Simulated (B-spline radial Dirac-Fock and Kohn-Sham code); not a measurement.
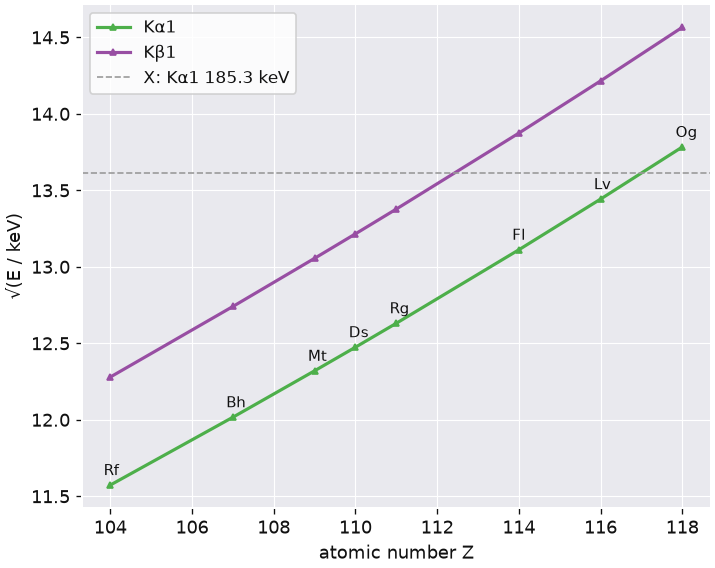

A Moseley plot: square roots of X-ray line energies of free neutral atoms against atomic number. Level of theory: Dirac–Fock ΔSCF (average of configuration, Fermi nucleus, Breit and QED terms, no correlation); calculated with a B-spline radial atomic code.

Q: The dashed line marks the Kα1 energy of an element X that is left out of the plot. Which element is it?

A: Tennessine, Z = 117: Kα1 = 185.3 keV falls between Lv (180.7 keV) and Og (190.0 keV), and √E is nearly linear in Z.
